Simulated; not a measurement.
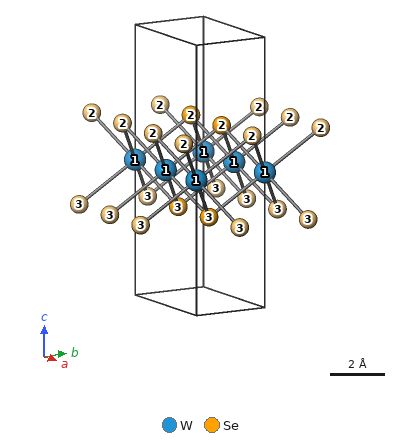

Figure 1. The structure as given in the input (ball-and-stick view of the 2 × 1 repeat of the cell, with the vacuum cut short, seen slightly off an axis; neighbours outside the cell are drawn fainter; atoms are numbered from 1 in the order of the input). Near neighbours in the crystal (not all of them lie inside the picture): W has 6 Se at 2.74 Å; Se has 3 W at 2.74 Å.

## Single-point calculation, with input and output: WSe₂

The run: single-point calculation of WSe₂ (slab, 3 atoms in the cell). Method and program: DFT PBE+D3(BJ), scalar-relativistic, plane waves, PAW, spin-polarised.

Figures and captions count atoms from 1; the log counts them from 0 in places.

## Input
```yaml
crystal:
  lattice:
    - [3.82395552, 0.0, 0.0]
    - [-1.91197776, 3.3116426233, 0.0]
    - [0.0, 0.0, 32.0]
  atoms:
    - { symbol: W, position: [0.0, 0.0, 0.5] }
    - { symbol: Se, position: [0.3333333333, 0.6666666667, 0.5506770339] }
    - { symbol: Se, position: [0.6666666667, 0.3333333333, 0.4493229661] }
  periodic: [true, true, false]
basis:
  ecutwfc: 420
kpoints:
  mp_grid: { grid: [6, 6, 1] }
hamiltonian:
  xc: pbe
  dispersion: d3bj
scf:
  occupations: { method: gaussian, width: 0.1 }
  lower_state_search: "off"
output:
  forces: true
  stress: true
  eigenvalues: true
  populations: true
magnetization:
  spin_polarized: true
```

Run on 1 thread of Arm Neoverse V1, 24 GiB of memory available, shared host.

Command:
```bash
dft run input.yaml --threads 1 --pin off --max-ram 2560MiB --backend cpu --events-out ev --progress --plain --runs-dir out
```

## Output
```
band count auto-derived: 29 (N_el = 46.0; filled up to band 23; 28 by the electrons, moments and atoms)
Engine: dft, aarch64-unknown-linux-gnu
Pseudopotentials: kind: paw
Pseudopotential: W, paw, valence charge 14, recommended cutoff 420 eV (normal), W.paw
Pseudopotential: Se, paw, valence charge 16, recommended cutoff 420 eV (normal), Se.paw
Functional definition: PBE
  parameter kappa = 0.804
  parameter beta = 0.06672455060314922
  exchange = pbe_x(kappa = kappa, mu = beta*pi^2/3)
  correlation = pbe_c(beta = beta)
Crystal: 3 atoms, lattice volume = 405.234 Å³
Basis set: ecut = 420 eV, 7847 PW (Γ), exchange–correlation on 54×54×432 points (8 copies of the dense FFT grid, shifted against one another)
Bands: 29, of which v1, the nominal top of the filled ones, is band 23 counted from 1 (22 counted from 0)
Symmetry: 12 space group operations
Space group: P-3m1 (ITA 164), of the structure as read, at distance tolerance 7.4e-5 Å
k-points: 7 of 36
Non-local potential: W, projectors of the file, l = 0: 3, l = 1: 2, l = 2: 2, l = 3: 1
Non-local potential: Se, projectors of the file, l = 0: 2, l = 1: 2, l = 2: 3, l = 3: 1
PAW form: soft (Blöchl's): semilocal exchange-correlation on the pseudo side does not see the compensation charge
PAW one-centre angular grid: W, 590 points (default); XC on 64 Gauss nodes
PAW one-centre angular grid: Se, 590 points (default); XC on 64 Gauss nodes
Initial density: superposition of atomic densities (neutral atoms: chi_scale 0, normalization atom)
Initial wavefunctions: pseudopotential atomic-orbital guess
Functional: x = pbe(κ = 0.804, μ = 0.2195149727645171), c = pbe(β = 0.06672455060314922)
SCF iter   1: F=—  HF=-21323.906813 eV  |F-HF|=—  |Δ(HF+E_count)|=         —  Δρ=8.75e-3 (↑8.75e-3 ↓8.75e-3)  dr2=2.02e0  dr2_m=0.00e0  M=0.000 μB ∫|m|=0.000 μB  β_m=0.30  ethr=3.10e-3  ⟨swp⟩=11.3  Hψ=1143  notcnv=0
preconditioner: auto → Resta (q_TF=auto, 1.898 Å⁻¹)  ε∞=1.9  [insulator: Δε(μ)=0.237 eV  Ē_g=8.087 eV  σ=0.100 eV  W_gap=0.90  n_scr=24 (ndim 8)  ℏωp=7.8 eV  f_vac=0.779  D(μ)=0.27/eV (n_scr^D=2)  ε∞_Penn≈1.9  vacuum switching on, ρ_ref=4.7e-3 e/Å³]
spin=Collinear: Resta preconditioning applied to the charge; magnetization (m = ρ↑ − ρ↓) channel mixes plain (no charge-response kernel on spin).
SCF iter   2: F=—  HF=-21320.555343 eV  |F-HF|=—  |Δ(HF+E_count)|=    3.35e0  Δρ=2.74e-2 (↑2.74e-2 ↓1.76e-2)  dr2=3.68e0  dr2_m=1.71e0  M=3.999 μB ∫|m|=4.042 μB  ethr=3.10e-3  ⟨swp⟩=3.1  Hψ=384  notcnv=0  defer=9
Mixer restart at iter 2: flushing history
SCF iter   3: F=—  HF=-21323.117067 eV  |F-HF|=—  |Δ(HF+E_count)|=         —  Δρ=9.62e-3 (↑8.66e-3 ↓9.62e-3)  dr2=6.73e-1  dr2_m=2.46e-1  M=2.036 μB ∫|m|=2.123 μB  β_m=0.30  ethr=3.10e-3  ⟨swp⟩=5.4  Hψ=970  notcnv=0  defer=19
preconditioner: auto → LDOS  [metal: Δε(μ)=0.015 eV  Ē_g=7.886 eV  σ=0.100 eV  W_gap=0.09  n_scr=24 (ndim 8)  ℏωp=7.8 eV  f_vac=0.780  D(μ)=5.15/eV (n_scr^D=14)]
spin=Collinear: LDOS preconditioning applied to the charge; magnetization (m = ρ↑ − ρ↓) channel mixes plain (no charge-response kernel on spin).
SCF iter   4: F=—  HF=-21323.185147 eV  |F-HF|=—  |Δ(HF+E_count)|=   6.81e-2  Δρ=7.58e-3 (↑6.68e-3 ↓7.58e-3)  dr2=2.67e-1  dr2_m=1.60e-1  M=1.859 μB ∫|m|=1.987 μB  β_m=0.65  ethr=1.46e-3  ⟨swp⟩=2.9  Hψ=711  notcnv=0  defer=12
SCF iter   5: F=—  HF=-21323.367257 eV  |F-HF|=—  |Δ(HF+E_count)|=   1.82e-1  Δρ=2.01e-3 (↑1.62e-3 ↓2.01e-3)  dr2=8.89e-3  dr2_m=1.12e-2  M=1.455 μB ∫|m|=1.736 μB  β_m=0.72  ethr=5.80e-4  ⟨swp⟩=3.1  Hψ=620  notcnv=0  defer=12
SCF iter   6: F=—  HF=-21323.383226 eV  |F-HF|=—  |Δ(HF+E_count)|=   1.60e-2  Δρ=1.77e-3 (↑1.69e-3 ↓1.77e-3)  dr2=1.86e-3  dr2_m=1.05e-2  M=1.238 μB ∫|m|=1.515 μB  β_m=0.86  ethr=1.93e-5  ⟨swp⟩=3.1  Hψ=786  notcnv=0  defer=12
SCF iter   7: F=—  HF=-21323.408198 eV  |F-HF|=—  |Δ(HF+E_count)|=   2.50e-2  Δρ=1.69e-3 (↑1.69e-3 ↓1.31e-3)  dr2=3.35e-3  dr2_m=8.05e-3  M=1.022 μB ∫|m|=1.217 μB  β_m=0.93  ethr=4.04e-6  ⟨swp⟩=3.4  Hψ=888  notcnv=0  defer=12
SCF iter   8: F=—  HF=-21323.440385 eV  |F-HF|=—  |Δ(HF+E_count)|=   3.22e-2  Δρ=3.13e-3 (↑3.13e-3 ↓2.50e-3)  dr2=1.37e-2  dr2_m=2.65e-2  M=0.518 μB ∫|m|=0.710 μB  β_m=0.96  ethr=4.04e-6  ⟨swp⟩=3.5  Hψ=985  notcnv=0  defer=12  recentre
SCF iter   9: F=—  HF=-21323.445070 eV  |F-HF|=—  |Δ(HF+E_count)|=   4.68e-3  Δρ=3.30e-3 (↑3.30e-3 ↓2.61e-3)  dr2=1.55e-2  dr2_m=2.92e-2  M=0.462 μB ∫|m|=0.657 μB  β_m=0.39  ethr=4.04e-6  ⟨swp⟩=2.1  Hψ=465  notcnv=0  defer=11
SCF iter  10: F=—  HF=-21323.475012 eV  |F-HF|=—  |Δ(HF+E_count)|=   2.99e-2  Δρ=3.37e-3 (↑3.37e-3 ↓2.72e-3)  dr2=1.05e-2  dr2_m=3.05e-2  M=0.209 μB ∫|m|=0.413 μB  β_m=0.99  ethr=4.04e-6  ⟨swp⟩=3.3  Hψ=913  notcnv=0  defer=11
SCF iter  11: F=—  HF=-21323.457418 eV  |F-HF|=—  |Δ(HF+E_count)|=   1.76e-2  Δρ=3.30e-3 (↑3.30e-3 ↓2.91e-3)  dr2=1.17e-2  dr2_m=3.27e-2  M=0.333 μB ∫|m|=0.558 μB  β_m=0.33  ethr=4.04e-6  ⟨swp⟩=2.7  Hψ=827  notcnv=0  defer=10
SCF iter  12: F=—  HF=-21323.488599 eV  |F-HF|=—  |Δ(HF+E_count)|=   3.12e-2  Δρ=2.81e-3 (↑2.81e-3 ↓2.65e-3)  dr2=7.21e-3  dr2_m=2.39e-2  M=0.144 μB ∫|m|=0.340 μB  β_m=1.00  ethr=4.04e-6  ⟨swp⟩=3.2  Hψ=921  notcnv=0  defer=10
SCF iter  13: F=—  HF=-21323.490640 eV  |F-HF|=—  |Δ(HF+E_count)|=   2.04e-3  Δρ=2.77e-3 (↑2.72e-3 ↓2.77e-3)  dr2=1.00e-2  dr2_m=2.36e-2  M=0.144 μB ∫|m|=0.312 μB  β_m=1.00  ethr=4.04e-6  ⟨swp⟩=3.2  Hψ=826  notcnv=0  defer=10
SCF iter  14: F=—  HF=-21323.498609 eV  |F-HF|=—  |Δ(HF+E_count)|=   7.97e-3  Δρ=2.49e-3 (↑2.49e-3 ↓2.36e-3)  dr2=8.12e-3  dr2_m=1.75e-2  M=0.124 μB ∫|m|=0.270 μB  β_m=1.00  ethr=4.04e-6  ⟨swp⟩=2.4  Hψ=570  notcnv=0  defer=10
SCF iter  15: F=—  HF=-21323.502151 eV  |F-HF|=—  |Δ(HF+E_count)|=   3.54e-3  Δρ=2.19e-3 (↑2.19e-3 ↓1.96e-3)  dr2=9.75e-3  dr2_m=1.45e-2  M=0.120 μB ∫|m|=0.292 μB  β_m=0.29  ethr=4.04e-6  ⟨swp⟩=3.0  Hψ=823  notcnv=0  defer=10
SCF iter  16: F=—  HF=-21323.505862 eV  |F-HF|=—  |Δ(HF+E_count)|=   3.71e-3  Δρ=1.78e-3 (↑1.78e-3 ↓1.52e-3)  dr2=3.63e-3  dr2_m=9.44e-3  M=0.113 μB ∫|m|=0.265 μB  β_m=0.12  ethr=4.04e-6  ⟨swp⟩=3.4  Hψ=878  notcnv=0  defer=10
SCF iter  17: F=—  HF=-21323.514053 eV  |F-HF|=—  |Δ(HF+E_count)|=   8.19e-3  Δρ=1.06e-3 (↑1.06e-3 ↓9.96e-4)  dr2=3.83e-3  dr2_m=2.70e-3  M=0.100 μB ∫|m|=0.197 μB  β_m=0.81  ethr=4.04e-6  ⟨swp⟩=3.0  Hψ=836  notcnv=0  defer=10
SCF iter  18: F=—  HF=-21323.503626 eV  |F-HF|=—  |Δ(HF+E_count)|=   1.04e-2  Δρ=2.36e-3 (↑2.36e-3 ↓1.58e-3)  dr2=6.79e-3  dr2_m=1.20e-2  M=-0.013 μB ∫|m|=0.180 μB  β_m=0.82  ethr=4.04e-6  ⟨swp⟩=3.9  Hψ=954  notcnv=0  defer=10  recentre
SCF iter  19: F=—  HF=-21323.517604 eV  |F-HF|=—  |Δ(HF+E_count)|=   1.40e-2  Δρ=3.65e-4 (↑3.65e-4 ↓3.14e-4)  dr2=4.99e-4  dr2_m=2.70e-4  M=0.060 μB ∫|m|=0.115 μB  β_m=0.91  ethr=4.04e-6  ⟨swp⟩=3.1  Hψ=989  notcnv=0  defer=9
SCF iter  20: F=—  HF=-21323.518308 eV  |F-HF|=—  |Δ(HF+E_count)|=   7.04e-4  Δρ=1.40e-4 (↑1.32e-4 ↓1.40e-4)  dr2=1.57e-5  dr2_m=6.47e-5  M=0.038 μB ∫|m|=0.073 μB  β_m=0.96  ethr=1.08e-6  ⟨swp⟩=3.2  Hψ=791  notcnv=0  defer=9
SCF iter  21: F=—  HF=-21323.518679 eV  |F-HF|=—  |Δ(HF+E_count)|=   3.71e-4  Δρ=7.78e-5 (↑7.35e-5 ↓7.78e-5)  dr2=1.52e-6  dr2_m=2.10e-5  M=0.022 μB ∫|m|=0.043 μB  β_m=0.98  ethr=3.40e-8  ⟨swp⟩=4.5  Hψ=960  notcnv=0  defer=9
Mixer restart at iter 21: flushing history
SCF iter  22: F=—  HF=-21323.518817 eV  |F-HF|=—  |Δ(HF+E_count)|=         —  Δρ=1.50e-5 (↑1.50e-5 ↓1.50e-5)  dr2=4.00e-6  dr2_m=5.68e-14  M=0.000 μB ∫|m|=0.000 μB  β_m=0.98  ethr=3.31e-9  ⟨swp⟩=11.9  Hψ=2142  notcnv=0  defer=8
SCF iter  23: F=—  HF=-21323.518819 eV  |F-HF|=—  |Δ(HF+E_count)|=   1.59e-6  Δρ=1.21e-5 (↑1.21e-5 ↓1.21e-5)  dr2=5.58e-6  dr2_m=8.49e-14  M=0.000 μB ∫|m|=0.000 μB  β_m=0.98  ethr=3.31e-9  ⟨swp⟩=3.0  Hψ=945  notcnv=0  defer=8
SCF iter  24: F=-21323.518818 eV  HF=-21323.518818 eV  |F-HF|=1.50e-8  |Δ(HF+E_count)|=   4.48e-7  Δρ=1.39e-6 (↑1.39e-6 ↓1.39e-6)  dr2=8.70e-8  dr2_m=2.98e-14  M=0.000 μB ∫|m|=0.000 μB  ethr=2.17e-10  ⟨swp⟩=12.4  Hψ=2584  notcnv=0
SCF 1 converged in 24 iterations: F = -21323.518818 eV  dr2 = 8.70e-8
  greatest PAW one-centre occupation: 1.000 electrons in one spin orbital (limit 2), on the Se atom at site 2 (counted from 0), in its partial waves of l = 2
```

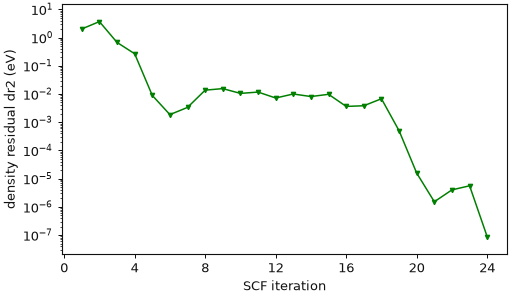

Figure 2. Convergence of the self-consistent field: density residual dr2 against the SCF iteration. The residual falls unevenly and jumps up by a factor of two or more 2 times on the way down.

```
SCF converged after 24 iterations
Magnetization: 0.0000 μB (23.0000 up, 23.0000 down)
Absolute magnetization: 0.0000 μB (∫|ρ↑−ρ↓|, with the PAW one-centre terms)
Spin contamination: 0.0000 ħ² per cell (⟨S²⟩ above its minimum at these occupations)
Per-site moments (μB) at R_I (Å): [(-3.606584082233332e-8, 1.1299797039245798), (7.163968594800198e-9, 1.1299797039245798), (7.163968555427654e-9, 1.1299797039245798)]
Free energy (F): -21323.518818 eV
Harris-Foulkes:  -21323.518818 eV  (|F-HF|=1.50e-8)
Internal energy: -21323.514517 eV  (E = F + TS)
E sigma→0 (E₀):  -21323.516668 eV
Entropy (-TS):   -0.004301 eV (-1.434 meV/atom)
Fermi energy:    -4.965835 eV
--- Per-component energies (eV) ---
  E_band       = -1659.286378
  E_kinetic    = 672.307750
  E_local      = -101906.244317  (includes V_loc(G=0)·N_el)
  E_nonlocal   = -1188.390681
  E_hartree    = 50439.275095
  E_xc         = -468.355895
  E_vxc        = -425.831846  (∫ρ·V_xc dr)
  E_paw        = -12386.281057  (= ΣΔE_a)
  E_vpaw       = 310.291298  (= ΣTr[D̂ρ^β])
  E_aug_tail   = -0.001237  (compensation charges beyond the density's cutoff)
  E_ewald      = 43515.016987
  E_disp       = -0.841163  (pairwise vdW)
  E_smearing   = -0.004301  (= −TS)
  E_closure    = -0.000000  (closes the sum)
  Σ components = -21323.518818   (vs F -21323.518818, Δ=0.00e0)
--- Forces (eV/Å), atoms counted from 1 ---
  atom   1  W     -0.00000000     0.00000000     0.00000000
  atom   2  Se     0.00000000     0.00000000    -1.72461629
  atom   3  Se     0.00000000    -0.00000000     1.72461629
  max |Σ_I F_I| component: 2.22e-16 eV/Å
--- 2D stress c σ (N/m, compression-positive) ---
      -12.453830       0.000000       0.000000
        0.000000     -12.453830       0.000000
        0.000000       0.000000       0.000000
  P = ½ c Tr σ = -12.4538 N/m
--- Band table (eV; the first three rows and the last of 14) ---
  k-point 0 ↑: bands = ["-79.9670", "-52.7564", "-52.7564", "-52.7563", "-52.7563", "-52.7326", "-52.7326", "-52.7325", "-52.7325", "-52.7216", "-52.7215", "-44.1684", "-44.1684", "-43.9186", "-18.5898", "-17.7501", "-9.9640", "-8.2654", "-8.2654", "-6.7122", "-5.5856", "-5.5856", "-5.5237", "-5.5237", "-5.0175", "-2.1736", "-2.1736", "-1.7258", "-0.3899"]
  k-point 1 ↑: bands = ["-79.9668", "-52.7564", "-52.7563", "-52.7563", "-52.7561", "-52.7327", "-52.7327", "-52.7325", "-52.7324", "-52.7215", "-52.7214", "-44.1779", "-44.1707", "-43.9168", "-18.3751", "-17.7035", "-9.6859", "-8.7098", "-8.1529", "-7.3626", "-6.4633", "-6.4099", "-5.5059", "-4.6958", "-4.3577", "-2.9549", "-2.3044", "-0.7651", "0.0501"]
  k-point 2 ↑: bands = ["-79.9664", "-52.7563", "-52.7562", "-52.7560", "-52.7558", "-52.7328", "-52.7328", "-52.7325", "-52.7324", "-52.7214", "-52.7213", "-44.1968", "-44.1753", "-43.9133", "-17.8983", "-17.5980", "-9.7607", "-8.9723", "-8.3851", "-8.0916", "-6.9090", "-6.8001", "-5.8114", "-4.4947", "-4.1262", "-2.4619", "-2.2008", "-0.6100", "0.2772"]
  k-point 6 ↓: bands = ["-79.9661", "-52.7561", "-52.7559", "-52.7559", "-52.7559", "-52.7327", "-52.7327", "-52.7326", "-52.7326", "-52.7212", "-52.7212", "-44.1948", "-44.1948", "-43.9107", "-17.5015", "-17.5015", "-9.5800", "-9.0383", "-9.0383", "-7.9188", "-7.9188", "-7.7288", "-4.8980", "-4.3896", "-4.3896", "-2.4111", "-2.4111", "-0.1199", "1.6846"]
--- Löwdin populations: 3 sites ---
  site symbol       q [e]    m [muB]
     0      W     13.3558    -0.0000
     1     Se     16.2348     0.0000
     2     Se     16.2348     0.0000
  spilling = 0.003796 (of n_electrons = 46.000000)
```

## File populations.tsv
```
# site	symbol	l	j	q_up	q_dn
# orbitals = lowdin
# n_electrons = 46.000000
# spilling = 0.003796
0	W	0_5S	-	0.994747	0.994747
0	W	0_6S	-	0.344440	0.344440
0	W	1_5P	-	2.998812	2.998812
0	W	2_5D	-	2.339914	2.339914
1	Se	0_4S	-	0.944710	0.944710
1	Se	1_4P	-	2.172748	2.172748
1	Se	2_3D	-	4.999927	4.999927
2	Se	0_4S	-	0.944710	0.944710
2	Se	1_4P	-	2.172748	2.172748
2	Se	2_3D	-	4.999927	4.999927
```

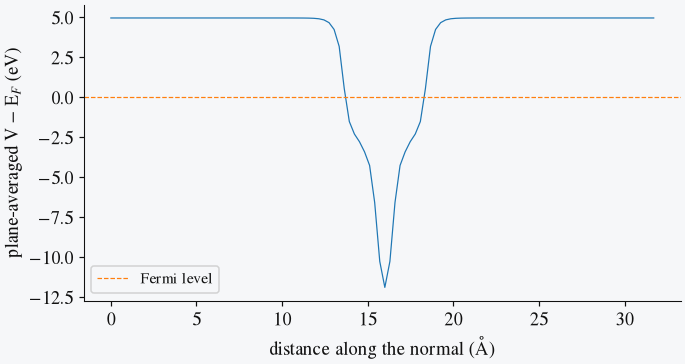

Figure 3. Plane average of the electrostatic potential energy of an electron across the cell, from the Fermi level. The vacuum level lies 4.97 eV above the Fermi level.

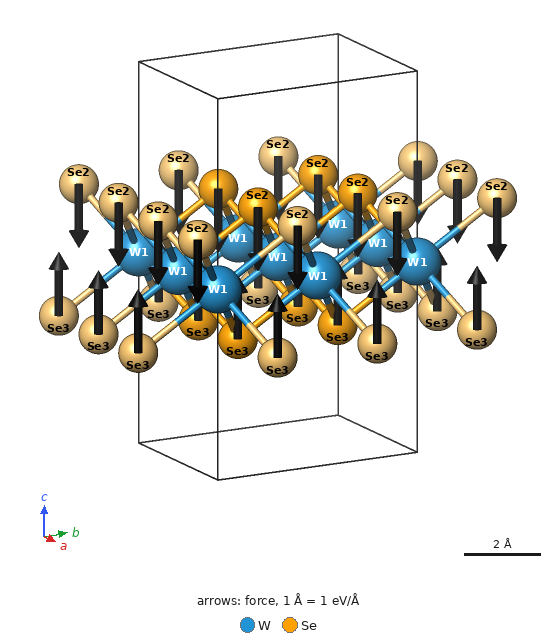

Figure 4. Forces on the atoms as black arrows (ball-and-stick view of the 2 × 2 repeat of the cell, with the vacuum cut short, seen slightly off an axis; neighbours outside the cell are drawn fainter; atoms are numbered from 1 in the order of the input). The largest act on Se2, Se3 (1.72 eV/Å). The geometry is not a stationary point of this energy.

## Results in brief

| quantity | value |
| --- | --- |
| outcome | converged |
| electrons treated | 46 |
| free energy | −21323.5188 eV |
| work function, top face | 4.97 eV |
| work function, bottom face | 4.97 eV |
| Fermi energy | −4.966 eV |
| gap on the k-point mesh | none (metallic) |
| net moment of the cell | 0.00 μB |
| integrated absolute moment | 0.00 μB |
| work function (upper face) | 4.97 eV |
| largest force (length of the vector) | 1.725 eV/Å |
| wall time | 23 s |
| peak memory | 0.65 GiB |

## Notes

The program warns: spin is on but no starting moments are given; the state was not tested for a lower one. Spin–orbit coupling is left out, which matters for W.
